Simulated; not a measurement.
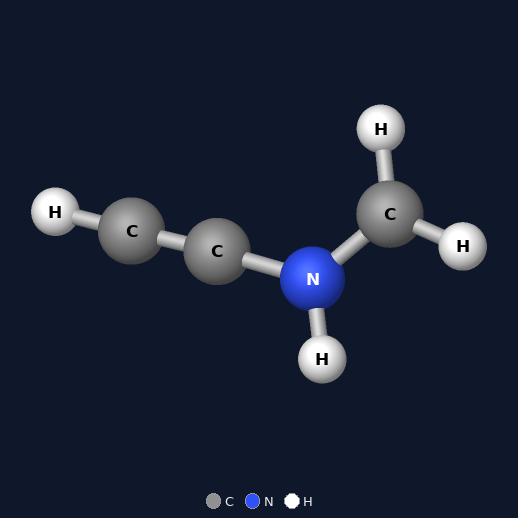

The species has charge +1 and is a spin singlet. The geometry was computed by an optimisation with PBE0-D4/def2-TZVP. No frequency run is at hand to confirm it as a minimum. Properties computed with RKS B3LYP-D4/def2-TZVPP.

What does the calculation give?

The species is C₃H₄N⁺.
- dispersion correction: −15.1 kJ/mol

Timing: the B3LYP-D4/def2-TZVPP run behind this (8 atoms in its input) took 1.9 s of wall time on 2 threads of Arm Neoverse V2. The host was shared, so the time is rough. The program was a development build.
